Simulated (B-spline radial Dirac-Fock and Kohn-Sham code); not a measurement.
Atomic Ts, O1 (5s) edge at 999.2 eV (a computed orbital energy). Level of theory: first Born approximation, a Dirac–Hartree–Slater potential with a Latter tail, continuum alone (no white lines); calculated with a B-spline radial atomic code.

What should this plot look like? The generalised oscillator strength of one subshell against momentum transfer, at the energies in the key.

At 300 eV above the edge the optical limit (small q) is 0.176 keV⁻¹; the strength rises to 1.09 keV⁻¹ at q ≈ 7.6 bohr⁻¹ (the Bethe ridge) and has dropped to half near q ≈ 12 bohr⁻¹. At 6 eV above the edge the optical limit is 0.279 keV⁻¹.

The result:

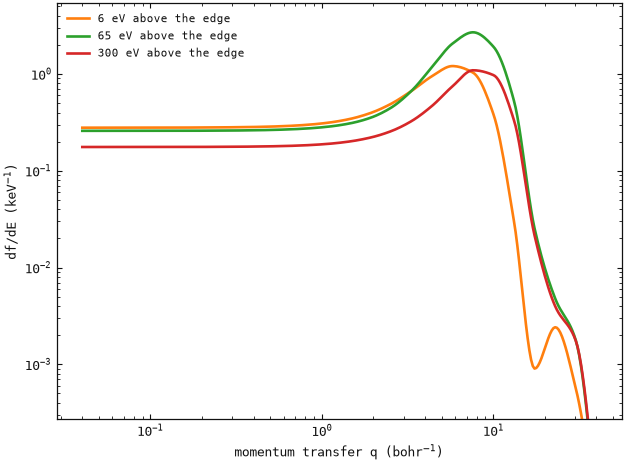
